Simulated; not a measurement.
# Is the response still linear at 0.3 V/Å? 1T-PbCl2 4 layers, AA

The dipole of a slab grows in proportion to a weak field along its normal. Does the weak-field slope carry to a strong field?

**Method.** Plane waves with PAW datasets (the program's set soft_1), PBE-D3(BJ); atoms held at their relaxed places, 18 Å of vacuum, dipole correction, cell area 16.38 Å², 18×18 k-points, smearing 0.02585 eV. Without field the slab has a gap of 2.81 eV.

```
  run  field (V/Å)  dipole (e·Å)
run 1        −0.10      −0.14223
run 2         0.00       0.00000
run 3         0.10       0.14222
run 4         0.30             ?
```

**Question.** What value belongs in the row marked “?”, and how far can the other rows tell?

A least-squares line through the 3 rows shown has slope 1.422250 and intercept −0.000003; no row lies more than 0.00001 e·Å off it. A perfect conductor with that slope would be 180.95 × 1.42225 / 16.38 = 15.71 Å thick. At 0.30 it gives 1.422250 × 0.30 + (−0.000003) = 0.42667 e·Å, beyond the rows fitted. Rounding and scatter of the rows alone allow about ±0.00001 e·Å there.

The run itself gives 0.42685 e·Å: a miss of +0.00018 e·Å. That is under 1 % of the induced dipole, so the response is still linear.

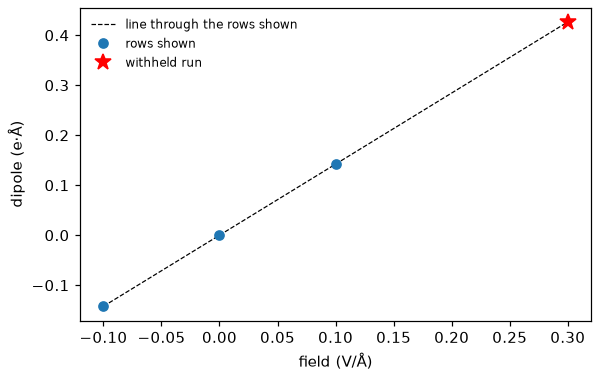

The fit and the withheld run.

Caveats: Ions are held, so this is the electronic response. Of the series that stay linear within 1 %, this collection keeps about one in seven, and it keeps all that bend. Spin-orbit coupling is left out, which changes the bands of elements this heavy.

Measured cost of this study's runs, whether or not they are used above (PBE-D3(BJ), PbCl2, 12 atoms, cutoff 420 eV), all on 4 threads of Intel Xeon Platinum 8375C at 2.90GHz (Ice Lake), shared host:

| run | k-mesh | runs | wall time |
| --- | --- | --- | --- |
| cell relaxation | 12×12×1 | 1 | 4.3 min |
| SCF, bands and DOS | 18×18×1 | 1 | 60 s |
| SCF and bands | 18×18×1 | 4 | 56 to 65 s each |

[Logs are printed without paths, hosts, clocks, repeated set-up lines and the standing remarks that a program may print on its own settings, such as how far it seeks lower states.]
